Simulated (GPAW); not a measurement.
# Where the electrons go in Fe

Fe in the cubic space group Im3̄m, a = 2.863 Å. The map shows the electron density less that of free, spherical, neutral atoms set at the same places, in a plane through a Fe atom and its nearest neighbour. It comes from a density by PBE in GPAW (a 700 eV cutoff and 19 × 19 × 19 k-points). The run is spin-polarised and started ferromagnetic. Green marks more electrons than in the free atoms, pink fewer; grey discs hide the 0.65 Å about each nucleus in or near the plane.

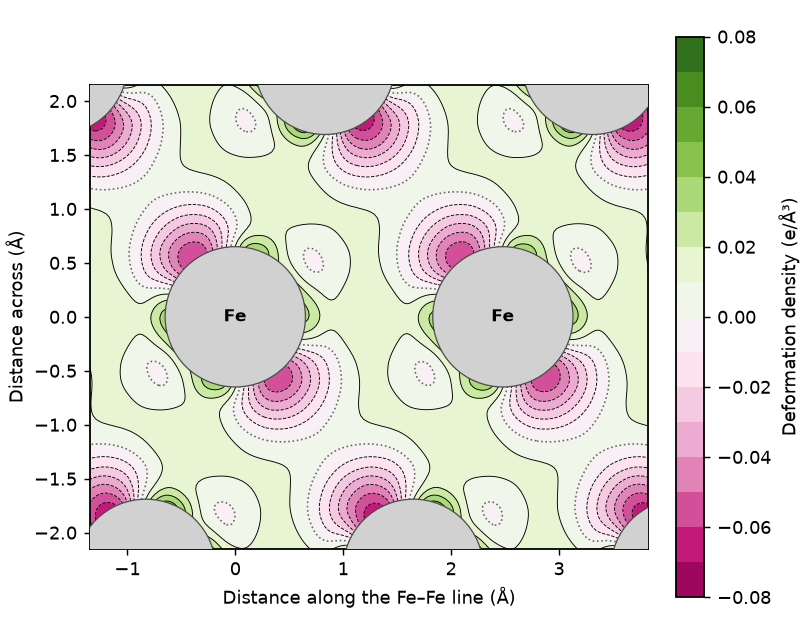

The two atoms are 2.48 Å apart. Halfway between them the deformation density is 0.021 e/Å³.

Unless a measurement is named, the values are calculated.

Run time: 17 s on 4 MPI ranks of Arm Neoverse V1, shared host (GPAW, SCF and density, PBE, spin-polarised, Fe, 1 atom, k-mesh 19×19×19, cutoff 700 eV).
